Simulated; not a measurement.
# 1T-CaCl₂ 6 layers from above and from the side

1T-CaCl₂ 6 layers; a = 4.077 Å in the plane. The picture shows the structure after relaxing cell and atoms with PBE with D3(BJ) dispersion.

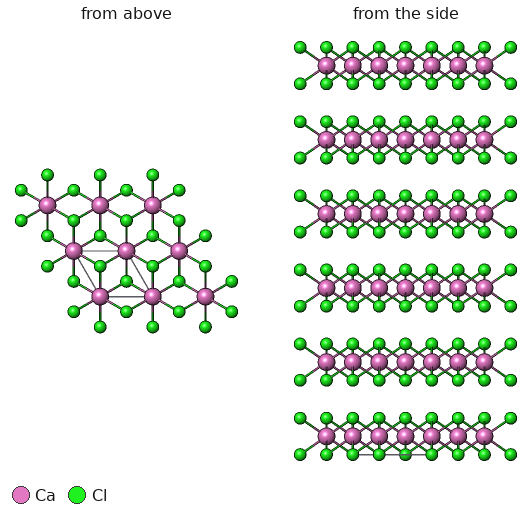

Six layers lie on one another. The gap between them, from the highest nuclei of one to the lowest of the next, measures 2.93 or 2.94 Å, and no bonds cross it. The closest atoms on its two sides are 3.76 Å apart. Each Ca has six Cl neighbours, 2.74–2.75 Å away, at the corners of a distorted octahedron. Seen from above, the upper and lower neighbours of Ca show at different places, turned by about 60°, which tells the octahedron from a prism.

The run (cell relaxation, PBE-D3(BJ), CaCl2, 18 atoms, k-mesh 12×12×1, cutoff 420 eV) took 12 min on 4 threads of Arm Neoverse V1, shared host.
